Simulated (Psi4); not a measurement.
**Energy and gradient calculation, with input and output: AlH3S**

- system: AlH3S, SMILES [AlH2][SH]
- method: r2SCAN/cc-pVDZ, RKS (Psi4 1.11)

The geometry comes from this level: PBE0-D4/def2-TZVP.

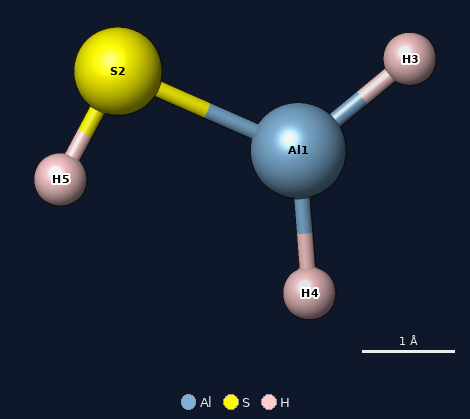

**Figure 1.** The input geometry (ball-and-stick view, seen on its broad side; atoms are numbered from 1 in the order of the input). Sticks mark near contacts. Bond lengths as drawn: Al–H 1.58 Å, Al–S 2.18 Å and H–S 1.34 Å.

### The input (job.dat)
```
memory 1.6 GB

molecule mol {
  0 1
  Al    -0.616100    -0.064200    -0.181700
  S      1.129100    -0.343100     1.096600
  H     -1.981700    -0.650100     0.351100
  H     -0.441100     0.696000    -1.556400
  H      1.959700     0.287800     0.249000
  symmetry c1
}

set {
  basis cc-pVDZ
  reference rks
  scf_type df
  guess sap
}

gradient("r2scan")
```

Run on 1 thread of Intel Xeon @ 2.50GHz (Skylake/Cascade Lake), 12 GiB of memory available, shared host.

Launch command:
```bash
psi4 -i job.dat -o job.out -n 1
```

### Log
```
Psi4 1.11 release

gradient() will perform analytic gradient computation.

   => Loading Basis Set <=

    Name: CC-PVDZ
    Role: ORBITAL
    Keyword: BASIS

         ---------------------------------------------------------
                                   SCF
                              RKS Reference
                        1 Threads,   1525 MiB Core
         ---------------------------------------------------------

  ==> Geometry <==

    Molecular point group: c1
    Full point group: C1

    Geometry (in Angstrom), charge = 0, multiplicity = 1:

       Center              X                  Y                   Z               Mass
    ------------   -----------------  -----------------  -----------------  -----------------
         AL          -0.922820071834     0.135317631718    -0.652749012943    26.981538530000
         S            0.822379928166    -0.143582368282     0.625550987057    31.972071174400
         H           -2.288420071834    -0.450582368282    -0.119949012943     1.007825032230
         H           -0.747820071834     0.895517631718    -2.027449012943     1.007825032230
         H            1.652979928166     0.487317631718    -0.222049012943     1.007825032230

  Running in c1 symmetry.

  Rotational constants: A =      2.96015  B =      0.21579  C =      0.20113 [cm^-1]
  Rotational constants: A =  88743.06289  B =   6469.22985  C =   6029.67595 [MHz]
  Nuclear repulsion =   73.814899731463512

  Charge       = 0
  Multiplicity = 1
  Electrons    = 32
  Nalpha       = 16
  Nbeta        = 16

  ==> Algorithm <==

  SCF Algorithm Type is DF.
  DIIS enabled.
  MOM disabled.
  Fractional occupation disabled.
  Guess Type is SAP.
  Energy threshold   = 1.00e-08
  Density threshold  = 1.00e-08
  Integral threshold = 1.00e-12

  ==> Primary Basis <==

  Basis Set: CC-PVDZ
    Blend: CC-PVDZ
    Number of shells: 25
    Number of basis functions: 51
    Number of Cartesian functions: 53
    Spherical Harmonics?: true
    Max angular momentum: 2

  ==> DFT Potential <==

   => LibXC <=

    Version 7.1.2

   => Composite Functional: R2SCAN <=

    r2SCAN Meta-GGA XC Functional  (0.1021/acs.jpclett.0c02405)

    Deriv               =              1
    GGA                 =           TRUE
    Meta                =           TRUE

    Exchange Hybrid     =          FALSE
    MP2 Hybrid          =          FALSE

   => Exchange Functionals <=

    1.0000   XC_MGGA_X_R2SCAN

   => Correlation Functionals <=

    1.0000   XC_MGGA_C_R2SCAN

   => LibXC Density Thresholds  <==

    XC_MGGA_C_R2SCAN:  1.00E-15
    XC_MGGA_X_R2SCAN:  1.00E-11

   => Molecular Quadrature <=

    Radial Scheme          =       TREUTLER
    Pruning Scheme         =           NONE
    Nuclear Scheme         =       TREUTLER

    Blocking Scheme        =         OCTREE
    BS radius alpha        =              1
    Pruning alpha          =              1
    Radial Points          =             75
    Spherical Points       =            302
    Total Points           =         108913
    Total Blocks           =            871
    Max Points             =            256
    Max Functions          =             51
    Weights Tolerance      =       1.00E-15

   => Loading Basis Set <=

    Name: (CC-PVDZ AUX)
    Role: JKFIT
    Keyword: DF_BASIS_SCF

  ==> Integral Setup <==

  DFHelper Memory: AOs need 0.007 GiB; user supplied 0.737 GiB.
  SCF_SUBTYPE=INCORE selected. In-core MEM_DF algorithm will be used.
  Using in-core AOs.

  ==> MemDFJK: Density-Fitted J/K Matrices <==

    J tasked:                   Yes
    K tasked:                    No
    wK tasked:                   No
    Memory [MiB]:               754
    Algorithm:                 Core
    Schwarz Cutoff:           1E-12
    Mask sparsity (%):       0.0000
    Fitting Condition:        1E-10

   => Auxiliary Basis Set <=

  Basis Set: (CC-PVDZ AUX)
    Blend: CC-PVDZ-JKFIT
    Number of shells: 99
    Number of basis functions: 293
    Number of Cartesian functions: 335
    Spherical Harmonics?: true
    Max angular momentum: 3

  Cached 100.0% of DFT collocation blocks in 0.380 [GiB].

  Minimum eigenvalue in the overlap matrix is 2.0908473030E-02.
  Reciprocal condition number of the overlap matrix is 5.5642393207E-03.
    Using symmetric orthogonalization.

  ==> Pre-Iterations <==

  ==> SAP guess <==

   => Molecular Quadrature <=

    Radial Scheme          =       TREUTLER
    Pruning Scheme         =           NONE
    Nuclear Scheme         =       TREUTLER

    Blocking Scheme        =         OCTREE
    BS radius alpha        =              1
    Pruning alpha          =              1
    Radial Points          =             75
    Spherical Points       =            302
    Total Points           =         108913
    Total Blocks           =            871
    Max Points             =            256
    Max Functions          =             51
    Weights Tolerance      =       1.00E-15

   -------------------------------------------------------
    Irrep   Nso     Nmo     Nalpha   Nbeta   Ndocc  Nsocc
   -------------------------------------------------------
     A         51      51      16      16      16       0
   -------------------------------------------------------
    Total      51      51      16      16      16       0
   -------------------------------------------------------

  ==> Iterations <==

                           Total Energy        Delta E     RMS |[F,P]|

   @DF-RKS iter   1:  -642.20432460431880   -6.42204e+02   9.28882e-03 ADIIS/DIIS
   @DF-RKS iter   2:  -642.28755355319470   -8.32289e-02   7.26468e-03 ADIIS/DIIS
   @DF-RKS iter   3:  -642.38731559832354   -9.97620e-02   7.57508e-04 ADIIS/DIIS
   @DF-RKS iter   4:  -642.38822014051163   -9.04542e-04   3.89251e-04 ADIIS/DIIS
   @DF-RKS iter   5:  -642.38849501476807   -2.74874e-04   9.05838e-05 DIIS
   @DF-RKS iter   6:  -642.38851374881563   -1.87340e-05   1.46028e-05 DIIS
   @DF-RKS iter   7:  -642.38851426046904   -5.11653e-07   3.59316e-06 DIIS
   @DF-RKS iter   8:  -642.38851428747148   -2.70024e-08   7.17360e-07 DIIS
   @DF-RKS iter   9:  -642.38851428860607   -1.13459e-09   1.53169e-07 DIIS
   @DF-RKS iter  10:  -642.38851428866860   -6.25278e-11   1.97276e-08 DIIS
   @DF-RKS iter  11:  -642.38851428866974   -1.13687e-12   2.15932e-09 DIIS
  Energy and wave function converged.

  ==> Post-Iterations <==

   Electrons on quadrature grid:
      Ntotal   =   32.0000123817 ; deviation = 1.238e-05

    Orbital Energies [Eh]
    ---------------------

    Doubly Occupied:

       1A    -88.550314     2A    -55.792695     3A     -7.852630
       4A     -5.798726     5A     -5.794189     6A     -5.791773
       7A     -4.088337     8A     -2.631018     9A     -2.624786
      10A     -2.621955    11A     -0.690191    12A     -0.406378
      13A     -0.368258    14A     -0.289931    15A     -0.280970
      16A     -0.253764

    Virtual:

      17A     -0.066047    18A      0.004648    19A      0.010476
      20A      0.052002    21A      0.092111    22A      0.168550
      23A      0.192141    24A      0.214933    25A      0.220388
      26A      0.220555    27A      0.262905    28A      0.298568
      29A      0.340478    30A      0.401959    31A      0.463076
      32A      0.526919    33A      0.540545    34A      0.566583
      35A      0.613178    36A      0.645331    37A      0.660625
      38A      0.728807    39A      0.737896    40A      0.806823
      41A      0.988792    42A      1.079397    43A      1.380430
      44A      1.447664    45A      1.456990    46A      1.471907
      47A      1.475863    48A      1.561117    49A      1.815295
      50A      1.918414    51A      2.102034

    Final Occupation by Irrep:
              A
    DOCC [    16 ]
    NA   [    16 ]
    NB   [    16 ]

  @DF-RKS Final Energy:  -642.38851428866974

   => Energetics <=

    Nuclear Repulsion Energy =             73.8148997314635125
    One-Electron Energy =               -1035.8513367123439366
    Two-Electron Energy =                 365.0480064303858967
    DFT Exchange-Correlation Energy =     -45.4000837381752689
    Empirical Dispersion Energy =           0.0000000000000000
    VV10 Nonlocal Energy =                  0.0000000000000000
    Total Energy =                       -642.3885142886697395

Computation Completed

Properties will be evaluated at   0.000000,   0.000000,   0.000000 [a0]

Properties computed using the SCF density matrix

 Multipole Moments:

 ------------------------------------------------------------------------------------
     Multipole            Electronic (a.u.)      Nuclear  (a.u.)        Total (a.u.)
 ------------------------------------------------------------------------------------

 L = 1.  Multiply by 2.5417464519 to convert [e a0] to [Debye]
 Dipole X            :          0.4559085           -0.4192212            0.0366873
 Dipole Y            :         -0.5440726            0.7446734            0.2006009
 Dipole Z            :          1.2327654           -1.5994045           -0.3666391
 Magnitude           :                                                    0.4195366

 ------------------------------------------------------------------------------------

	total time  =          8 seconds =       0.13 minutes

         ------------------------------------------------------------
                                   SCF GRAD
         ------------------------------------------------------------

  ==> Geometry <==

    Molecular point group: c1
    Full point group: C1

    Geometry (in Angstrom), charge = 0, multiplicity = 1:

       Center              X                  Y                   Z               Mass
    ------------   -----------------  -----------------  -----------------  -----------------
         AL          -0.922820071834     0.135317631718    -0.652749012943    26.981538530000
         S            0.822379928166    -0.143582368282     0.625550987057    31.972071174400
         H           -2.288420071834    -0.450582368282    -0.119949012943     1.007825032230
         H           -0.747820071834     0.895517631718    -2.027449012943     1.007825032230
         H            1.652979928166     0.487317631718    -0.222049012943     1.007825032230

  Nuclear repulsion =   73.814899731463512

  ==> Basis Set <==

  Basis Set: CC-PVDZ
    Blend: CC-PVDZ
    Number of shells: 25
    Number of basis functions: 51
    Number of Cartesian functions: 53
    Spherical Harmonics?: true
    Max angular momentum: 2

  ==> DFJKGrad: Density-Fitted SCF Gradients <==

    Gradient:                    1
    J tasked:                  Yes
    K tasked:                   No
    wK tasked:                  No
    Integrals threads:           1
    Memory [MiB]:             1144
    Schwarz Cutoff:          1E-12
    Fitting Condition:       1E-10

   => Auxiliary Basis Set <=

  Basis Set: (CC-PVDZ AUX)
    Blend: CC-PVDZ-JKFIT
    Number of shells: 99
    Number of basis functions: 293
    Number of Cartesian functions: 335
    Spherical Harmonics?: true
    Max angular momentum: 3

  ==> DFT Potential <==

   => LibXC <=

    Version 7.1.2

   => Composite Functional: R2SCAN <=

    r2SCAN Meta-GGA XC Functional  (0.1021/acs.jpclett.0c02405)

    Deriv               =              1
    GGA                 =           TRUE
    Meta                =           TRUE

    Exchange Hybrid     =          FALSE
    MP2 Hybrid          =          FALSE

   => Exchange Functionals <=

    1.0000   XC_MGGA_X_R2SCAN

   => Correlation Functionals <=

    1.0000   XC_MGGA_C_R2SCAN

   => LibXC Density Thresholds  <==

    XC_MGGA_C_R2SCAN:  1.00E-15
    XC_MGGA_X_R2SCAN:  1.00E-11

   => Molecular Quadrature <=

    Radial Scheme          =       TREUTLER
    Pruning Scheme         =           NONE
    Nuclear Scheme         =       TREUTLER

    Blocking Scheme        =         OCTREE
    BS radius alpha        =              1
    Pruning alpha          =              1
    Radial Points          =             75
    Spherical Points       =            302
    Total Points           =         108913
    Total Blocks           =            871
    Max Points             =            256
    Max Functions          =             51
    Weights Tolerance      =       1.00E-15

  -Total Gradient:
     Atom            X                  Y                   Z
    ------   -----------------  -----------------  -----------------
       1        0.004401301023    -0.000540416313     0.002920628906
       2       -0.001224262720     0.003470581419    -0.007142644374
       3        0.001510273717     0.000787813390    -0.000858892626
       4       -0.000432145946    -0.000986038240     0.001692434130
       5       -0.004575000158    -0.003160578543     0.004068869897

	total time  =          1 seconds =       0.02 minutes

    Psi4 run time: 0:00:09.67
```

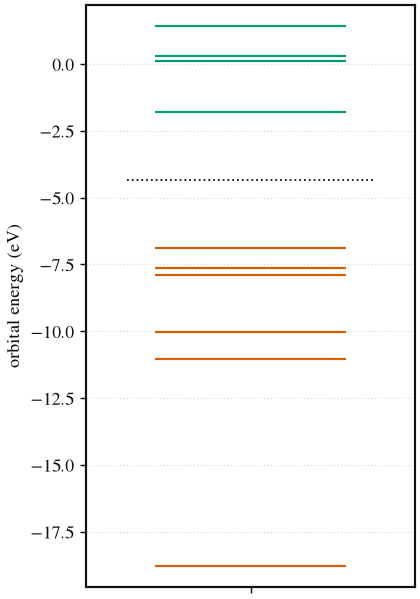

**Figure 2.** Orbital energies near the frontier; the dotted line parts filled from empty levels, and levels within 0.02 eV of each other stand side by side. Highest filled −6.91 eV, lowest empty −1.80 eV, 5.11 eV apart.

### Summary

```tsv
quantity	value
outcome	converged
total energy	−642.388514 hartree
basis functions	51
largest force	0.413 eV/Å
HOMO	−6.91 eV
LUMO	−1.80 eV
dipole moment	1.07 D
wall time	12 s
peak memory	0.61 GiB
```
